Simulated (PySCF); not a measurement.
## Run report: RaH₃O₃ (charge −1), single-point calculation

RaH₃O₃, charge −1, computed with RKS PBE0, Ra CRENBL with ECP78, O def2-SVP, H def2-SVP; non-relativistic Hamiltonian with a scalar-relativistic core potential; density fitting (PySCF 2.14.0).

It belongs to a series of runs on one base structure; here: finer grid at the relaxed geometry.

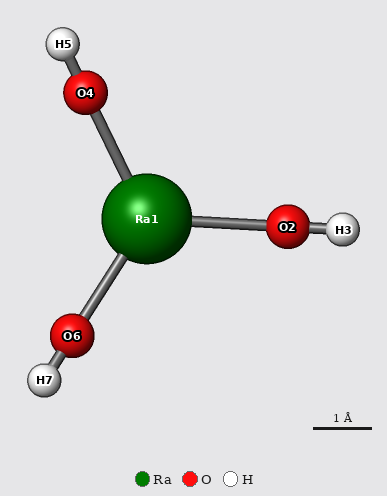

**Figure 1.** The input geometry (ball-and-stick view, seen on its broad side; atoms are numbered from 1 in the order of the input). Sticks mark near contacts. Bond lengths as drawn: H–O 0.96 Å and O–Ra 2.47 Å.

**The input**
```python
mol = gto.M(atom='''
Ra     0.00000    -0.00000    -0.14851
O      2.46029     0.00002     0.10455
H      3.40254     0.00003     0.28604
O     -1.23017     2.13066     0.10455
H     -1.70130     2.94667     0.28604
O     -1.23013    -2.13069     0.10455
H     -1.70124    -2.94671     0.28604''',
    basis={'Ra': 'CRENBL', 'O': 'def2-SVP', 'H': 'def2-SVP'},
    ecp={'Ra': 'CRENBL'},
    charge=-1, spin=0)
mf = dft.RKS(mol, xc='PBE0')
mf.grids.atom_grid = (75, 302)  # f atoms: at least (60, 302), unpruned
mf = mf.density_fit()  # Ra AutoAux, O def2-universal-JKFIT, H def2-universal-JKFIT
mf.conv_tol = 1e-09; mf.max_cycle = 55
mf.kernel(dm0)
```

The script is an equivalent of the set-up of the self-consistent field. The run itself was carried out by a driver, which started from the orbitals of the step before it where there was one and computed the further properties.

Run on 2 threads of Arm Neoverse V1, 24 GiB of memory available, shared host.

Launch command:
```bash
OMP_NUM_THREADS=2 python <driver script>
```

**Output**
```
init E= -251.257905476446
  HOMO = -0.0552940909859792  LUMO = 0.105008589577982  gap/eV = 4.36206
cycle= 1 E= -251.257905934583  delta_E= -4.58e-07  |g|= 0.000141  |ddm|= 0.00119
  HOMO = -0.0552991004053924  LUMO = 0.105007662538606  gap/eV = 4.36217
cycle= 2 E= -251.257905938347  delta_E= -3.76e-09  |g|= 4.01e-05  |ddm|= 0.000215
  HOMO = -0.0552994808922054  LUMO = 0.105007600262036  gap/eV = 4.36218
cycle= 3 E= -251.257905938628  delta_E= -2.81e-10  |g|= 1.28e-05  |ddm|= 5.41e-05
  HOMO = -0.0552998764154303  LUMO = 0.10500765453323  gap/eV = 4.36219
Extra cycle  E= -251.257905938558  delta_E= 6.92e-11  |g|= 2.28e-05  |ddm|= 3.56e-05
converged SCF energy = -251.257905938558
```

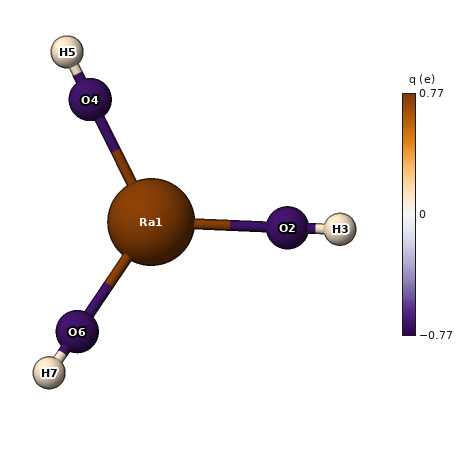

**Figure 2.** Mulliken charges, as the colour of each atom (ball-and-stick view, seen at a tilt; atoms are numbered from 1 in the order of the input). By element: Ra +0.74, O −0.68 and H +0.10 e.

**Results in brief**

```tsv
quantity	value
outcome	converged
total energy	−251.257906 hartree
HOMO	−1.50 eV
LUMO	2.86 eV
largest force (length of the vector)	0.032 eV/Å
wall time	11 s (CPU time 22 s)
peak memory	1 GiB
```
